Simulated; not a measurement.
# CH₄InOS: one change and its effect

System: CH₄InOS, multiplicity 2.
Method of run A: UKS PBE0-D4/def2-TZVPP.

The geometry comes from this level: PBE0-D4/def2-TZVP. Text and figures count atoms from 1; the logs count them from 0 in places.

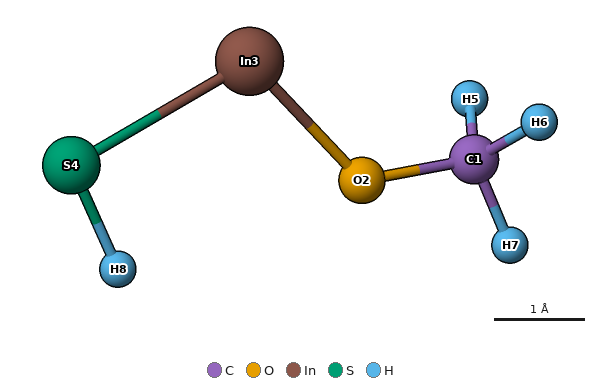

Figure 1. The structure (ball-and-stick view, seen at a tilt; atoms are numbered from 1 in the order of the input). Sticks mark near contacts.

**The input, run A**
```yaml
crystal:
  periodic: [false, false, false]
  atoms:
    - {symbol: C, position_ang: [0.651417, 1.405027, -0.080954]}
    - {symbol: O, position_ang: [0.251856, 0.071139, 0.034855]}
    - {symbol: In, position_ang: [-1.591160, -0.701340, -0.183101]}
    - {symbol: S, position_ang: [-1.499976, -3.105884, 0.168163]}
    - {symbol: H, position_ang: [0.469719, 1.819089, -1.081639]}
    - {symbol: H, position_ang: [0.162126, 2.061602, 0.650722]}
    - {symbol: H, position_ang: [1.731128, 1.458013, 0.103338]}
    - {symbol: H, position_ang: [-0.175110, -3.007637, 0.388615]}
basis:
  gaussian: {orbitals: def2-TZVPP}
magnetization: {spin_polarized: true, initial_magnetization: 1}
hamiltonian: {xc: pbe0, dispersion: d4}
output: {orbitals: {seedname: orbitals}}
```

Hardware: 4 CPU threads, shared host.

**Output (run A)**
```
Functional definition: PBE0
  parameter a = 0.25
  parameter kappa = 0.804
  parameter beta = 0.06672455060314922
  exchange = (1 - a)*pbe_x(kappa = kappa, mu = beta*pi^2/3) + a*exact_x
  correlation = pbe_c(beta = beta)
1363 factors; their error is unknown
mean field evaluation 1: about -19144.9833 eV, gradient 4.4e1 eV
mean field evaluation 2: about -19056.4408 eV, gradient 1.3e2 eV
mean field evaluation 4: about -19152.7853 eV, gradient 1.0e1 eV
mean field evaluation 8: about -19153.2655 eV, gradient 1.6e-1 eV
mean field evaluation 16: about -19153.3220 eV, gradient 6.6e-4 eV
mean field -19153.32200879 eV, -703.8716012349 hartree, gradient 4.0e-5 eV, S^2 0.755700; 0 other end points of the search recorded, 0 dependent functions left out
reference -19153.32204665 eV, -703.8716026266 hartree; 28, 27 occupied and 182, 183 virtual orbitals, 1363 factors
Total energy: -19153.46137131 eV, -703.8767227134 hartree
```

Run B used a changed input.

**The two runs side by side**

| quantity | run A | run B |
| --- | --- | --- |
| outcome | converged | converged |
| total energy (hartree) | −703.876723 | −703.592853 |
| HOMO (eV) | −6.31 | −6.21 |
| LUMO (eV) | −3.67 | −3.57 |
| ⟨S²⟩ | 0.756 | 0.755 |
| basis functions | 210 | 92 |
| wall time (shared host) | 4.6 s | 2.1 s |

What was changed in the input?

The change (lines with − go, lines with + come):
```diff
-  gaussian: {orbitals: def2-TZVPP}
+  gaussian: {orbitals: def2-SVP}
```

The total energy of run B is 178.1 kcal/mol higher, which measures the change of settings and not a stability. The HOMO goes from −6.31 to −6.21 eV. The LUMO goes from −3.67 to −3.57 eV. The basis functions go from 210 to 92.

**Output (run B)**
```
Functional definition: PBE0
  parameter a = 0.25
  parameter kappa = 0.804
  parameter beta = 0.06672455060314922
  exchange = (1 - a)*pbe_x(kappa = kappa, mu = beta*pi^2/3) + a*exact_x
  correlation = pbe_c(beta = beta)
982 factors; integrals over basis functions are off by at most 1.6e-3 eV
mean field evaluation 1: about -19139.1151 eV, gradient 3.7e1 eV
mean field evaluation 2: about -19069.6931 eV, gradient 1.2e2 eV
mean field evaluation 4: about -19145.0629 eV, gradient 8.7e0 eV
mean field evaluation 8: about -19145.5917 eV, gradient 9.0e-1 eV
mean field evaluation 16: about -19145.5975 eV, gradient 1.1e-3 eV
mean field -19145.59753340 eV, -703.5877320004 hartree, gradient 4.4e-5 eV, S^2 0.755366; 0 other end points of the search recorded, 0 dependent functions left out
reference -19145.59756376 eV, -703.5877331160 hartree; 28, 27 occupied and 64, 65 virtual orbitals, 982 factors
Total energy: -19145.73688842 eV, -703.5928532028 hartree
```
